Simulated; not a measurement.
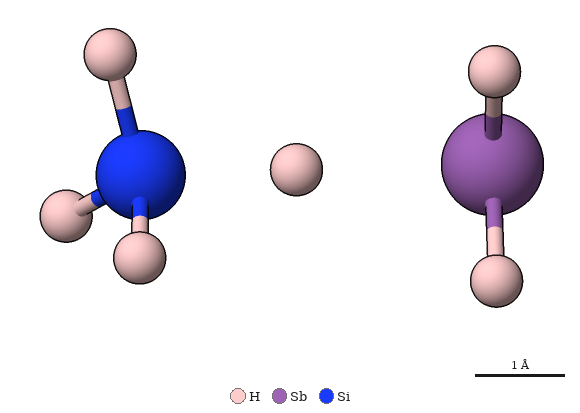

Starting structure of SiSbH$_{6}$ (multiplicity 2). The picture is a ball-and-stick view, seen face on.

The reaction that was planned forms H1–Si3 and breaks H1–Sb2 (atoms numbered from 1 in input order).

Method: UKS PBE0-D4/def2-SVP.

Input file:
```yaml
crystal:
  periodic: [false, false, false]
  atoms:
    - {symbol: H, position_ang: [-0.553700, -0.041200, 0.031400]}
    - {symbol: Sb, position_ang: [-1.871000, 1.760600, -0.223900]}
    - {symbol: Si, position_ang: [0.766000, -1.349400, 0.213100]}
    - {symbol: H, position_ang: [-0.686700, 2.502200, 0.767400]}
    - {symbol: H, position_ang: [-0.840500, 2.072500, -1.556500]}
    - {symbol: H, position_ang: [1.228100, -1.290000, 1.592700]}
    - {symbol: H, position_ang: [1.821900, -1.026300, -0.735000]}
    - {symbol: H, position_ang: [0.135900, -2.628300, -0.089200]}
basis:
  gaussian: {orbitals: def2-SVP}
magnetization: {spin_polarized: true, initial_magnetization: 1}
hamiltonian: {xc: pbe0, dispersion: d4}
relax: {f_tol: 0.08, max_steps: 120, escape_saddle: false, constraints: [{distance: [0, 2]}, {distance: [0, 1]}]}
```

### Predict the outcome.

H8 moves most after the best rigid fit: 0.055 Å. By element the largest moves are H 0.055 Å, Sb 0.024 Å, Si 0.017 Å. Near-neighbour distances that change, for instance: Si3–H6 1.456 → 1.490 Å, Sb2–H4 1.713 → 1.721 Å. Bond angles that change, for instance: H4–Sb2–H5 87.4° → 90.7°. The optimiser took 3 steps.

The structure at the end:

```xyz
8

H    -0.5544   -0.0329    0.0313
Sb   -1.8565    1.7793   -0.2284
Si    0.7505   -1.3557    0.2146
H    -0.7052    2.5361    0.8032
H    -0.8637    2.0894   -1.5996
H     1.2453   -1.3049    1.6192
H     1.8392   -1.0287   -0.7483
H     0.1450   -2.6826   -0.0921
```

The end point in the same view:

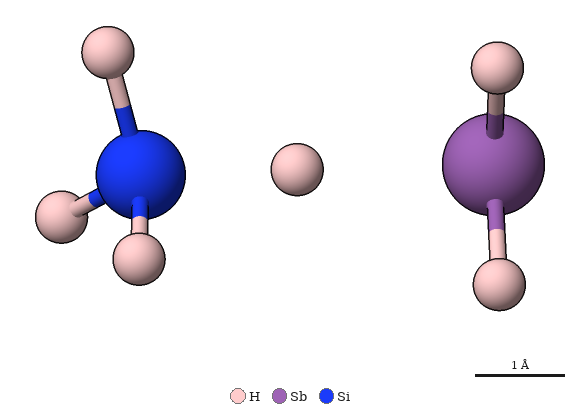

Timing: the PBE0-D4/def2-SVP run behind this (8 atoms in its input) needed 4 s of wall time on 4 threads (processor not recorded). The program was a development build.
